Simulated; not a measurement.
# Phonon dispersion of BiH₃

BiH₃ (space group Pm3̄m, No. 221), a = 4.163 Å. The plot shows phonons computed with PBEsol by linear response on a 4 × 4 × 4 mesh of wavevectors, at the computed lattice constants.

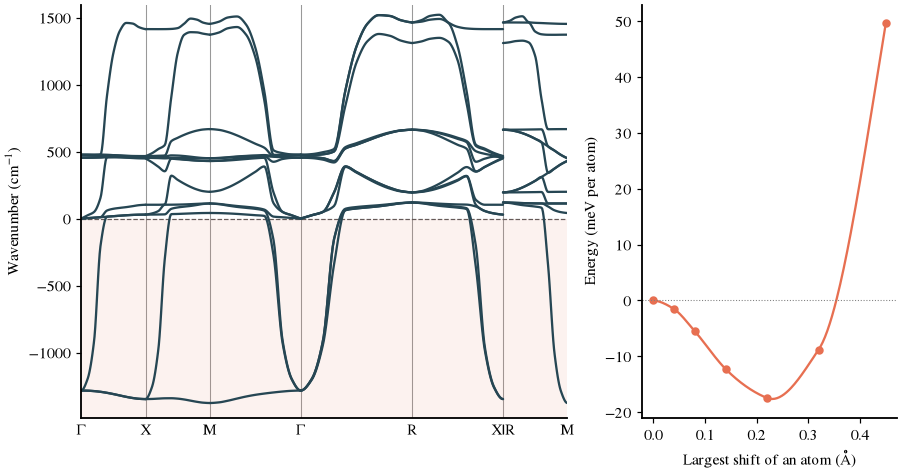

What lies below zero in the plot are imaginary frequencies. Three branches dip below zero; the softest mode has 1377i cm⁻¹, at M. A static lattice of this kind isn't a minimum of the energy with PBEsol: displacing the atoms along the softest mode lowers it. In it H has 100 % of the kinetic energy. The right-hand panel shows the energy as the atoms are moved along this pattern in the fixed cell: it falls to −17.5 meV per atom at a shift of about 0.22 Å and then rises again, one side of a double well. Interpolated over the whole Brillouin zone, roughly 10 % of the modes are imaginary.

This is a hypothetical crystal: its structure was drawn up for calculations, not measured.

Measured cost: 11 min on 4 threads of Arm Neoverse V2, shared host (DFPT phonons, PBEsol, BiH3, 4 atoms, k-mesh 12×12×12, cutoff 420 eV, q-mesh 4×4×4).
